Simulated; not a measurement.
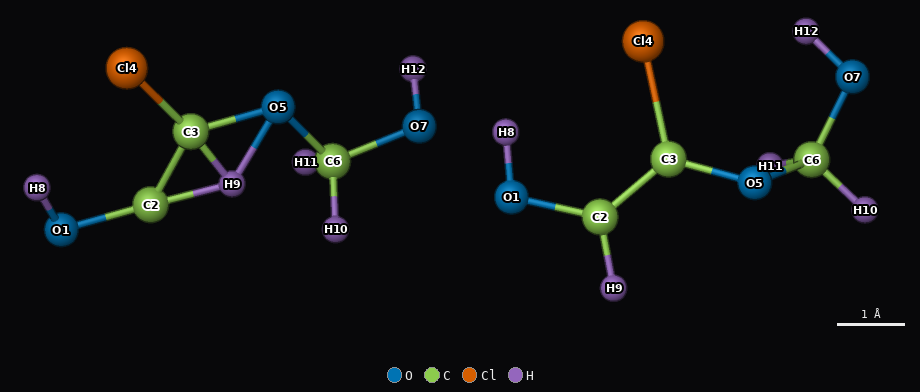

Two geometries of C$_{3}$H$_{5}$ClO$_{3}$, drawn at one scale. One is the start of a relaxation, the other its converged end. The picture is a ball-and-stick view, seen at a tilt.

The calculation used an electronic-structure code, RKS revPBE-D4/6-31G*. Set-up: no spin polarisation; force threshold 0.02 eV/Å; at most 50 steps.

Question: Which geometry has the lower energy?

Answer: The right one is the relaxed one. The run was meant to prepare an end point of a later path (hydrogen shift) calculation, from a guessed geometry; whether the relaxed structure still is that end point isn't judged here. The largest move after the best rigid fit is that of H9, 1.97 Å. By element the largest moves are H 1.97 Å, Cl 1.30 Å, O 1.20 Å, C 0.49 Å. Near-neighbour distances that change, for instance: C6–H9 1.648 → 3.643 Å, O5–H9 1.368 → 2.668 Å, C3–H9 1.090 → 2.116 Å, C2–H9 1.270 → 1.092 Å. Bonds break: C3–H9 (1.09 → 2.12 Å). Bond angles that change, for instance: C3–C2–H9 48.5° → 119.6°, O1–C2–H9 169.1° → 113.2°, O5–C6–H10 111.1° → 104.4°. Among other motions, groups turn about C3–O5 by about 110°, O5–C6 by about 95°. Over 28 accepted moves (29 points after the start) the energy falls by 160.0 kcal/mol. Largest force component: 7.7 eV/Å at the start, 0.018 eV/Å at the end. The line search rejected the trial step at point 12 of the run, counted from 0. The run took 83 s on 2 threads of Arm Neoverse V1, on a shared host, peak memory 0.16 GiB.
